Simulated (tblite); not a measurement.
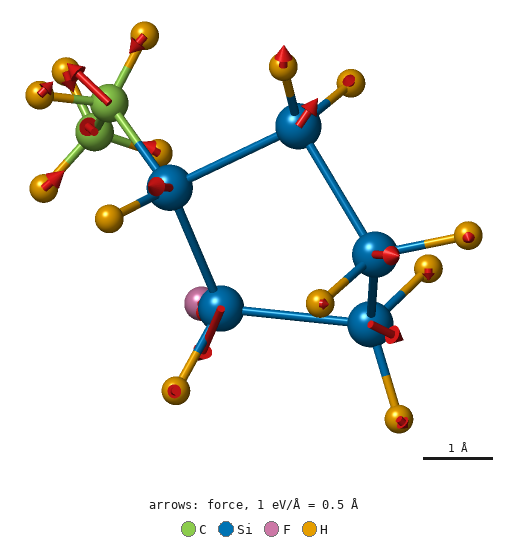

Starting geometry of C₂H₁₃FSi₅ with the computed forces as red arrows. Style: ball-and-stick. Shown from a free direction.

Method: tblite 0.8.0, GFN2-xTB geometry optimisation, gas phase. 

What follows when this structure is relaxed?

Answer. It isn't relaxed: the largest force vector, on a Si atom, is 2.60 eV/Å. The final displacements have little in common with the starting forces (cosine between the two patterns 0.08). The energy falls by 105.7 kJ/mol in 203 geometry steps. An H atom moves most after the best rigid fit: 1.75 Å. Largest moves by element: H 1.75 Å, F 1.16 Å, Si 0.59 Å, C 0.52 Å. Among the contacts that change: Si–Si 2.212 → 2.345 Å, Si–Si 2.235 → 2.339 Å, C–Si 1.831 → 1.912 Å, F–Si 1.683 → 1.635 Å. Bond angles that change, for instance: Si–Si–H 105.9° → 118.4°, Si–Si–H 108.3° → 118.9°, H–Si–H 113.6° → 103.2°. Among other motions, torsion angles change about Si–Si by about 70°, Si–Si by about 65°, C–Si by about 55°. The run took 3 s on 1 thread of Arm Neoverse V1, on a shared host.
